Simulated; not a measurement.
# Electron–phonon scattering in MoW in the B2 ordering, part 2 of 4

Each step names its level of theory.

So far. Step 2 (Relaxation): The largest force is now zero by symmetry and the largest stress component 0.0092 GPa, small enough for phonons.

The structure was built from a prototype and need not be the compound's stable phase.

### 3. Lattice stability: q 2×2×2, k 6×6×6

Level of this step: DFT PBE, scalar-relativistic, plane waves, PAW.

Before any scattering is computed, the phonons show whether the structure is a minimum.

File input.yaml:

```yaml
crystal:
  lattice:
    - [3.1723782136, 0.0, 0.0]
    - [0.0, 3.1723782136, 0.0]
    - [0.0, 0.0, 3.1723782136]
  atoms:
    - { symbol: Mo, position: [0.0, 0.0, 0.0] }
    - { symbol: W, position: [0.5, 0.5, 0.5] }
kpoints:
  mp_grid: { grid: [6, 6, 6] }
hamiltonian:
  xc: pbe
scf:
  occupations: { method: methfessel_paxton, width: 0.2 }
output:
  eigenvalues: true
phonons:
  method: dfpt
  qmesh: [2, 2, 2]
  temperatures: { t_max: 1000, t_step: 50 }
  qpath:
    path:
      - [[0.0, 0.0, 0.0], [0.0, 0.5, 0.0], [0.5, 0.5, 0.0], [0.0, 0.0, 0.0], [0.5, 0.5, 0.5], [0.0, 0.5, 0.0]]
      - [[0.5, 0.5, 0.5], [0.5, 0.5, 0.0]]
    npoints: 10
```

Command:

```
> dft run input.yaml --threads 4 --pin off --max-ram 8192MiB --backend cpu --events-out ev --progress --plain --runs-dir out
```

Numbers of over 12 decimals in the logs are rounded to 6 here.

Log:

```text
[...]
Crystal: 2 atoms, lattice volume = 31.927 Å³
Basis set: ecut = 420 eV, 619 PW (Γ), exchange–correlation on 48×48×48 points (8 copies of the dense FFT grid, shifted against one another)
Bands: 18, of which v1, the nominal top of the filled ones, is band 14 counted from 1 (13 counted from 0)
Symmetry: 48 space group operations
k-points: 20 of 216
[...]
SCF iter   1: F=—  HF=-15340.895441 eV  |F-HF|=—  |Δ(HF+E_count)|=         —  Δρ=4.18e-3  dr2=1.07e-2  ethr=1.77e-3  ⟨swp⟩=5.0  Hψ=1541  notcnv=0
[...]
SCF iter   7: F=-15340.895012 eV  HF=-15340.895012 eV  |F-HF|=7.28e-12  |Δ(HF+E_count)|=  9.46e-11  S|Δr|=    0.00e0  Δρ=1.47e-7  dr2=2.20e-12  ethr=1.00e-12  ⟨swp⟩=4.5  Hψ=1730  notcnv=0
SCF 1 converged in 7 iterations: F = -15340.895012 eV  dr2 = 2.20e-12
[...]
SCF iter   1: F=—  HF=-15340.895011 eV  |F-HF|=—  |Δ(HF+E_count)|=         —  Δρ=3.97e-7  dr2=9.15e-11  ethr=2.45e-8  ⟨swp⟩=3.2  Hψ=2630  notcnv=0
eigensolver tolerance schedule: the retry pair's looser diagonalisation over-reported the residual by 75049.87 of it (diagonalisation noise at 1.46 of the residual, at the tolerance the schedule requests for it); recorded, not acted on — ethr = c·dr2/N_el stays at c = 1.0e-1
[...]
SCF iter   2: F=—  HF=-15340.895012 eV  |F-HF|=—  |Δ(HF+E_count)|=   1.26e-6  S|Δr|=    0.00e0  Δρ=2.21e-7  dr2=1.71e-11  ethr=1.00e-12  ⟨swp⟩=3.3  Hψ=805  notcnv=0
SCF iter   3: F=-15340.895012 eV  HF=-15340.895012 eV  |F-HF|=1.82e-12  |Δ(HF+E_count)|=  1.82e-12  S|Δr|=    0.00e0  Δρ=1.48e-7  dr2=7.46e-12  ethr=1.00e-12  ⟨swp⟩=2.3  Hψ=689  notcnv=0
SCF 2 converged in 3 iterations: F = -15340.895012 eV  dr2 = 7.46e-12
phonons: the bands overlap, so this run is a metal and interpolates without the dipole-dipole term. If the crystal is really an insulator or semiconductor, its LO-TO splitting is missing
NSCF: frozen V_eff on 20 k-points
[...]
DFPT response loops at q = (0, 0, 0) (fractional): preconditioner auto → Kerker (q_TF=auto, 2.669 Å⁻¹) (partly filled bands, converged f_vac=0.000); β = 1.00, the filter's whole step (`scf.mixing.beta` (0.50) is not read by the response loops under this deck's `scf.mixing.preconditioner`; to damp them name `kerker` or `kerker_dos`, under which they read `scf.mixing.beta`, and type it under 1.00, their step now; both keys bind the ground state too); Broyden in place of MSR1
[...]
SCF converged after 7 iterations
Stability not checked: this state was not tested for a lower state beside it, because cold or Methfessel-Paxton smearing, or corrected tetrahedra, fill the levels in a way that the test cannot read (fill_not_monotonic; see scf.lower_state_search)
Free energy (F): -15340.895012 eV
[...]
Internal energy: -15340.898595 eV  (E = F + TS)
E sigma→0 (E₀):  -15340.895908 eV
Entropy (-TS):   0.003582 eV (1.791 meV/atom)
Fermi energy:    21.559179 eV
Step filling:    the computed levels leave a gap of 0.0000 eV = 0.0 smearing widths at the electron count; against every level under it full and every level over it empty, smearing changes F+E_penalty+E_count by -0.554 meV and its σ→0 estimate by -1.449 meV
[...]
--- Band table (eV; the first three rows and the last of 20) ---
  k-point 0: bands = [... 10 lower, 15.9980, 20.2432, 20.2432, 20.2432, 23.4359, 23.4359, 26.0057, 26.0057]
  k-point 1: bands = [... 10 lower, 16.4946, 20.2075, 20.2075, 20.5253, 22.5982, 23.7346, 24.3827, 24.3827]
  k-point 2: bands = [... 10 lower, 17.4357, 20.3177, 20.3177, 20.7660, 21.3379, 22.3446, 22.3446, 24.1492]
  k-point 19: bands = [... 10 lower, 18.6960, 18.8493, 18.8493, 18.8493, 23.9177, 23.9177, 24.7677, 24.7677]
--- Phonons (Γ-DFPT): 2 representative perturbations + reference (Σ response iterations 6) ---
  ASR residual: 3.756e-5 → 0.000e0 eV/Å²; symmetrization residual: 1.336e-5 eV/Å²
  ASR residual per site (eV/Å²): 3.76e-5 3.48e-5
  Γ frequencies (cm⁻¹): 0.00 0.00 0.00 186.70 186.70 186.70
--- Phonons (arbitrary-q DFPT): 4 irreducible q on the 2×2×2 mesh ---
  q = [0.0000, 0.0000, 0.0000] (star 1, of the zone-centre solve; hermiticity 3.31e-6, symmetrization 1.33e-12): -0.00 0.00 0.00 186.70 186.70 186.70
  q = [0.0000, 0.0000, -0.5000] (star 3, 4 solved perturbations in 208 linear systems a pass and spin channel, the states on 64 of 216 k-point pairs; hermiticity 2.06e-14, symmetrization 1.16e-13): 116.68 116.68 164.42 164.42 194.09 272.29
[...]
q = [-0.5000, -0.5000, -0.5000] (star 1, 2 solved perturbations on 40 of 216 k-point pairs; hermiticity 4.66e-14, symmetrization 7.48e-13): 159.65 159.65 159.65 235.95 235.95 235.95
  sum rule: each row above includes the acoustic sum rule's correction from the zone centre's row sums; it moved no ω² by more than (0.33 cm⁻¹)²
  mesh force constants: q→R imaginary residual 1.25e-17; ASR residual 3.756e-5 → 0.000e0 eV/Å²; symmetrization residual 1.243e-14 eV/Å²
  interpolated dispersion: 62 rows × 6 modes
  density of states and harmonic sums: on the 20×20×20 q-mesh, interpolated from the force constants of a 2×2×2 supercell (no non-analytic term)
  largest difference from the sums on the solved wave vectors: F 6.65e-2 eV, S 9.87e-5 and C_V 3.23e-5 eV/K
  zero-point energy: 0.066565 eV/cell   skipped modes (ω ≤ 0): 3   left out of the sums: 6.25e-5 of the cell's modes: C_V's classical limit lies that fraction below 3 k_B per atom; for a crystal, a wire or a layer, F and S can be off by more, and a phonons.interpolated_qmesh denser along its periods is the remedy for the sampling
```

Wall time 7.8 s (4 threads of Intel Xeon Platinum 8375C at 2.90GHz (Ice Lake), shared host); peak memory 0.58 GiB; 26 s of CPU time.

In the SCF lines HF is the Harris–Foulkes energy and dr2 the Hartree energy of the density residual, in eV; the loop may stop once dr2 is under the threshold and the program's other checks hold. Hψ counts applications of the Hamiltonian.

This step gave:

| Item | Value |
| --- | --- |
| zero point energy | 0.06656 eV/cell |
| share of imaginary modes in the plain interpolation between solved wavevectors | 0 |
| highest frequency, solved or plainly interpolated | 272.3 cm⁻¹ |
| Debye temperature (second moment) | 346 K |

Solved on the 2×2×2 mesh alone; all other wavevectors are interpolated. Phonon branches along the path, in cm⁻¹:

```csv
point,branch 1,branch 2,branch 3,branch 4,branch 5,branch 6
Γ,0,0,0,187,187,187
X,117,117,164,164,194,272
M,130,162,162,182,267,267
Γ,0,0,0,187,187,187
R,160,160,160,236,236,236
X,117,117,164,164,194,272
jump to R,160,160,160,236,236,236
M,130,162,162,182,267,267
```

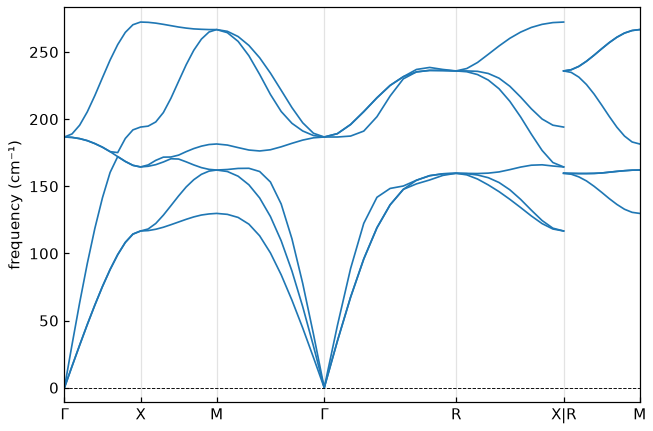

Phonon branches along the path.

Lowest modes at the softest wavevector of the mesh. The modes at q = (0.000, 0.000, 0.500) (shares of kinetic energy by element, %):

```csv
mode,frequency (cm⁻¹),Mo %,W %
1,116.7,0,100
2,116.7,0,100
3,164.4,100,0
4,164.4,100,0
5,194.1,0,100
6,272.3,100,0
```

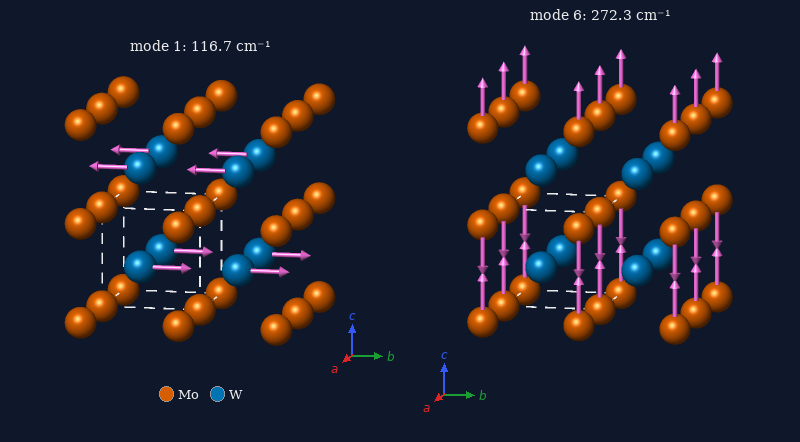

Displacement patterns of modes 1 and 6 at q = (0.000, 0.000, 0.500); arrows are exaggerated. 2×2×2 cells are drawn. Some periodic images of atoms are drawn too.

Among the solved wavevectors the lowest mode, translations apart, is 117 cm⁻¹, so these are real on this k mesh.

### 4. Electron–phonon run: q 2×2×2, k 6×6×6, scattering 8×8×8

A first run on coarse meshes.

Edit input.yaml of step 3 so:

```diff
@@ -25 +25,5 @@
     npoints: 10
+  electrical_resistivity:
+    mesh: [8, 8, 8]
+    temperatures: [20.0, 50.0, 77.0, 100.0, 150.0, 200.0, 300.0, 400.0, 600.0, 800.0]
+  electron_occupations: "off"
```

Log:

```text
[...]
Crystal: 2 atoms, lattice volume = 31.927 Å³
Basis set: ecut = 420 eV, 619 PW (Γ), exchange–correlation on 48×48×48 points (8 copies of the dense FFT grid, shifted against one another)
Bands: 18, of which v1, the nominal top of the filled ones, is band 14 counted from 1 (13 counted from 0)
Symmetry: 48 space group operations
k-points: 20 of 216
[...]
SCF iter   1: F=—  HF=-15340.895441 eV  |F-HF|=—  |Δ(HF+E_count)|=         —  Δρ=4.18e-3  dr2=1.07e-2  ethr=1.77e-3  ⟨swp⟩=5.0  Hψ=1541  notcnv=0
[...]
SCF iter   7: F=-15340.895012 eV  HF=-15340.895012 eV  |F-HF|=7.28e-12  |Δ(HF+E_count)|=  9.46e-11  S|Δr|=    0.00e0  Δρ=1.47e-7  dr2=2.20e-12  ethr=1.00e-12  ⟨swp⟩=4.5  Hψ=1730  notcnv=0
SCF 1 converged in 7 iterations: F = -15340.895012 eV  dr2 = 2.20e-12
[...]
SCF iter   3: F=-15340.895012 eV  HF=-15340.895012 eV  |F-HF|=1.82e-12  |Δ(HF+E_count)|=  1.82e-12  S|Δr|=    0.00e0  Δρ=1.48e-7  dr2=7.46e-12  ethr=1.00e-12  ⟨swp⟩=2.3  Hψ=689  notcnv=0
SCF 2 converged in 3 iterations: F = -15340.895012 eV  dr2 = 7.46e-12
[...]
SCF iter   1: F=—  HF=-15340.895441 eV  |F-HF|=—  |Δ(HF+E_count)|=         —  Δρ=4.18e-3  dr2=1.07e-2  ethr=1.77e-3  ⟨swp⟩=5.0  Hψ=1541  notcnv=0
[...]
SCF iter   7: F=-15340.895012 eV  HF=-15340.895012 eV  |F-HF|=0.00e0  |Δ(HF+E_count)|=  9.46e-11  S|Δr|=    0.00e0  Δρ=1.46e-7  dr2=2.20e-12  ethr=1.00e-12  ⟨swp⟩=1.9  Hψ=1069  notcnv=0
SCF 3 converged in 7 iterations: F = -15340.895012 eV  dr2 = 2.20e-12
[...]
SCF converged after 7 iterations
[...]
Free energy (F): -15340.895012 eV
[...]
Internal energy: -15340.898595 eV  (E = F + TS)
E sigma→0 (E₀):  -15340.895908 eV
Entropy (-TS):   0.003582 eV (1.791 meV/atom)
Fermi energy:    21.559179 eV
[...]
--- Band table (eV; the first three rows and the last of 20) ---
  k-point 0: bands = [... 10 lower, 15.9980, 20.2432, 20.2432, 20.2432, 23.4359, 23.4359, 26.0057, 26.0057]
  k-point 1: bands = [... 10 lower, 16.4946, 20.2075, 20.2075, 20.5253, 22.5982, 23.7346, 24.3827, 24.3827]
  k-point 2: bands = [... 10 lower, 17.4357, 20.3177, 20.3177, 20.7660, 21.3379, 22.3446, 22.3446, 24.1492]
  k-point 19: bands = [... 10 lower, 18.6960, 18.8493, 18.8493, 18.8493, 23.9177, 23.9177, 24.7677, 24.7677]
[...]
ASR residual: 6.061e-6 → 0.000e0 eV/Å²; symmetrization residual: 1.537e-7 eV/Å²
  ASR residual per site (eV/Å²): 4.57e-7 6.06e-6
  Γ frequencies (cm⁻¹): 0.00 0.00 0.00 186.70 186.70 186.70
--- Phonons (arbitrary-q DFPT): 4 irreducible q on the 2×2×2 mesh ---
[...]
interpolated dispersion: 62 rows × 6 modes
[...]
--- Electrical resistivity: potentials and phonons of a 2×2×2 supercell ---
  scattering by harmonic phonons alone, with no dipole-dipole term; scattering by other electrons, impurities, surfaces and spin disorder is left out, and so is spin–orbit coupling
  the resistivity is that of a variational response, whose dependence on the energy is improved iteratively
  at the Fermi level of each mesh (of a tensor a third of its trace):
           mesh   spin    states/(eV spin)  plasma energy (eV)         λ      λ_tr    ħω_log (meV)
          8×8×8                     0.4993              6.9028    0.3354    0.3027          21.137
          4×4×4                     0.3844              5.2448    0.2636    0.2560          20.967
  resistivity on the deck's mesh, µΩ·cm:
     T (K)       trace/3  mesh converged            xx            yy            zz    lowest order   relaxation time
     20.00     1.7896e-3              no     1.7896e-3     1.7896e-3     1.7896e-3       3.4997e-3         2.3220e-3
     50.00     1.7278e-1              no     1.7278e-1     1.7278e-1     1.7278e-1       2.5194e-1         1.8797e-1
     77.00     7.0179e-1              no     7.0179e-1     7.0179e-1     7.0179e-1       8.7296e-1         7.5993e-1
    100.00      1.3216e0              no      1.3216e0      1.3216e0      1.3216e0        1.5311e0          1.4320e0
    150.00      2.7818e0              no      2.7818e0      2.7818e0      2.7818e0        3.0278e0          3.0103e0
    200.00      4.2028e0              no      4.2028e0      4.2028e0      4.2028e0        4.4948e0          4.5405e0
    300.00      6.8901e0              no      6.8901e0      6.8901e0      6.8901e0        7.3352e0          7.4283e0
    400.00      9.4534e0              no      9.4534e0      9.4534e0      9.4534e0        1.0117e1          1.0179e1
    600.00      1.4345e1              no      1.4345e1      1.4345e1      1.4345e1        1.5620e1          1.5417e1
    800.00      1.8987e1              no      1.8987e1      1.8987e1      1.8987e1        2.1070e1          2.0368e1
  mean free path at 20 K (of a tensor a third of its trace): 66653 nm by what each carries, 46530 by the Fermi surface alone
[...]
the resistivity times a path that all electrons share, by the Fermi surface of the deck's mesh alone (a third of the trace): 8.327e-16 Ω·m²
  not converged in the mesh (λ; λ_tr; the resistivity at 20 K by 44.94 %; the resistivity at 50 K by 32.38 %; the resistivity at 77 K by 36.56 %; the resistivity at 100 K by 36.47 %; the resistivity at 150 K by 35.27 %; the resistivity at 200 K by 34.14 %; the resistivity at 300 K by 32.37 %; the resistivity at 400 K by 31.35 %; the resistivity at 600 K by 31.10 %; the resistivity at 800 K by 32.42 %): between neighb [...]
  vibrations of 8 cells: unjudged by the run; compare a larger repeat
  the changes of the potential over all sites missed a rigid shift's by 0.00 % (the site terms' by 0.02 %)
  between the force constants' wavevectors the phonons are obtained by Fourier interpolation alone: phonons.electron_occupations is off
```

The job ended after 16 s (4 threads; peak memory 0.69 GiB; 56 s of CPU time).

Numbers from this step:

```
resistivity at 300 K                 : 6.89 μΩ cm
coupling constant λ                  : 0.3354
density of states at the Fermi level : 0.4993 states/eV a spin and cell
log mean phonon energy ħω_log        : 21.14 meV
transport coupling constant λ_tr     : 0.3027, 0.3027, 0.3027 (xx, yy, zz)
Drude plasma energy                  : 6.903, 6.903, 6.903 eV (xx, yy, zz)
resistivity times mean free path     : 8.327, 8.327, 8.327 × 10⁻¹⁶ Ω m² (xx, yy, zz)
second-moment phonon energy ħω₂      : 22.71 meV, from the broadened α²F curve
coupling λ by branch                 : 0.0587, 0.0379, 0.0481, 0.0815, 0.0614, 0.0477 (branches by rank of frequency)
```

Resistivity, by row:

| T (K) | ρ_xx (μΩ cm) | ρ_yy | ρ_zz | ρ by Ziman's lowest order, mean | ρ by relaxation times, mean | within 2 % of the coarser mesh |
| --- | --- | --- | --- | --- | --- | --- |
| 20 | 0.00179 | 0.00179 | 0.00179 | 0.0035 | 0.002322 | no |
| 50 | 0.1728 | 0.1728 | 0.1728 | 0.2519 | 0.188 | no |
| 77 | 0.7018 | 0.7018 | 0.7018 | 0.873 | 0.7599 | no |
| 100 | 1.322 | 1.322 | 1.322 | 1.531 | 1.432 | no |
| 150 | 2.782 | 2.782 | 2.782 | 3.028 | 3.01 | no |
| 200 | 4.203 | 4.203 | 4.203 | 4.495 | 4.54 | no |
| 300 | 6.89 | 6.89 | 6.89 | 7.335 | 7.428 | no |
| 400 | 9.453 | 9.453 | 9.453 | 10.12 | 10.18 | no |
| 600 | 14.35 | 14.35 | 14.35 | 15.62 | 15.42 | no |
| 800 | 18.99 | 18.99 | 18.99 | 21.07 | 20.37 | no |

By its own test the run is not converged in the mesh. λ = 0.335 and 6.89 μΩ cm at 300 K. The run's own test puts 32 % between its two finest meshes on the component of the resistivity at 300 K that moves most, so it is not converged. By the run's own test λ moves by 21 % between its two finest scattering meshes.

### 5. Coupling and resistivity: q 2×2×2, k 8×8×8, scattering 12×12×12

The next rung changes the k mesh of the density and its response; the scattering mesh, which samples the Fermi surface.

Edit input.yaml of step 4 so:

```diff
@@ -9,3 +9,3 @@
 kpoints:
-  mp_grid: { grid: [6, 6, 6] }
+  mp_grid: { grid: [8, 8, 8] }
 hamiltonian:
@@ -26,4 +26,3 @@
   electrical_resistivity:
-    mesh: [8, 8, 8]
+    mesh: [12, 12, 12]
     temperatures: [20.0, 50.0, 77.0, 100.0, 150.0, 200.0, 300.0, 400.0, 600.0, 800.0]
-  electron_occupations: "off"
```

Log:

```text
[...]
Crystal: 2 atoms, lattice volume = 31.927 Å³
Basis set: ecut = 420 eV, 619 PW (Γ), exchange–correlation on 48×48×48 points (8 copies of the dense FFT grid, shifted against one another)
Bands: 18, of which v1, the nominal top of the filled ones, is band 14 counted from 1 (13 counted from 0)
Symmetry: 48 space group operations
k-points: 35 of 512
[...]
800.00      2.2404e1             yes      2.2404e1      2.2404e1      2.2404e1        2.5036e1          2.3636e1
[...]
Hall coefficient in a weak field at 20 K (a third of the trace): 9.449e-11 m³/C (how far it moves between the two finest meshes is not known); by each state's relaxation time: 6.137e-11 m³/C; by a constant relaxation time: 1.020e-10 m³/C
[...]
vibrations of 8 cells: unjudged by the run; compare a larger repeat
[...]
[key lines of the parts left out:]
SCF converged after 8 iterations
Free energy (F): -15340.859992 eV
Fermi energy:    21.519372 eV
```

Elapsed: 32 s, on 4 threads; peak memory 0.74 GiB; 1.9 min of CPU time.

This step gave:

| Quantity | Value |
| --- | --- |
| zero point energy | 0.06460 eV/cell |
| highest frequency, solved or plainly interpolated | 260.6 cm⁻¹ |
| Debye temperature (second moment) | 336 K |
| resistivity at 300 K | 8.612 μΩ cm |
| coupling constant λ | 0.3513 |
| density of states at the Fermi level | 0.5417 states/eV a spin and cell |
| log mean phonon energy ħω_log | 20.26 meV |
| transport coupling constant λ_tr | 0.324, 0.324, 0.324 (xx, yy, zz) |
| Drude plasma energy | 6.266, 6.266, 6.266 eV (xx, yy, zz) |
| resistivity times mean free path | 9.261, 9.261, 9.261 × 10⁻¹⁶ Ω m² (xx, yy, zz) |
| second-moment phonon energy ħω₂ | 21.93 meV, from the broadened α²F curve |
| coupling λ by branch | 0.066, 0.0443, 0.0425, 0.0835, 0.0698, 0.0452 (branches by rank of frequency) |

The Eliashberg function α²F has structure finer than the step of the table below, so its rows give means over 2 meV, whole bins alone (the curve runs from 0.126 to 32.2 meV). Peaks (meV: height): α²F 14.3: 0.314, 19.3: 0.335, 22.8: 0.670, 31.4: 0.227; α²F tr 14.3: 0.269, 19.3: 0.312, 22.8: 0.510, 29.4: 0.236.

The Eliashberg function α²F by phonon energy; means over each step:

```csv
phonon energy (meV),α²F,α²F tr
2,4.8e-5,2.4e-5
4,7.4e-4,4.8e-4
6,0.00248,0.00218
8,0.00551,0.00619
10,0.0103,0.0105
12,0.0285,0.0276
14,0.172,0.150
16,0.127,0.114
18,0.115,0.114
20,0.140,0.151
22,0.356,0.289
24,0.296,0.243
26,0.157,0.139
28,0.140,0.142
30,0.203,0.220
```

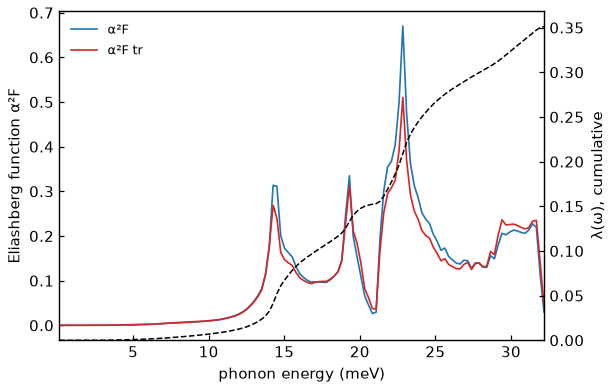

Eliashberg function α²F against phonon energy. The dashed line is the running λ.

By its own test the run is not converged in the mesh. λ = 0.351 and 8.61 μΩ cm at 300 K, against 0.335 and 6.89 in the run with q 2×2×2, k 6×6×6, scattering 8×8×8 (+4.7 % and +25.0 %).

(Part 2 of 4 ends here.)

[Logs are printed without paths, hosts, clocks, repeated set-up lines and the standing remarks that a program may print on its own settings, such as how far it seeks lower states.]

[Hosts, paths, dates, database ids (printed as entryN), source tags and the programs' standing remarks are cut or masked in the printed files.]
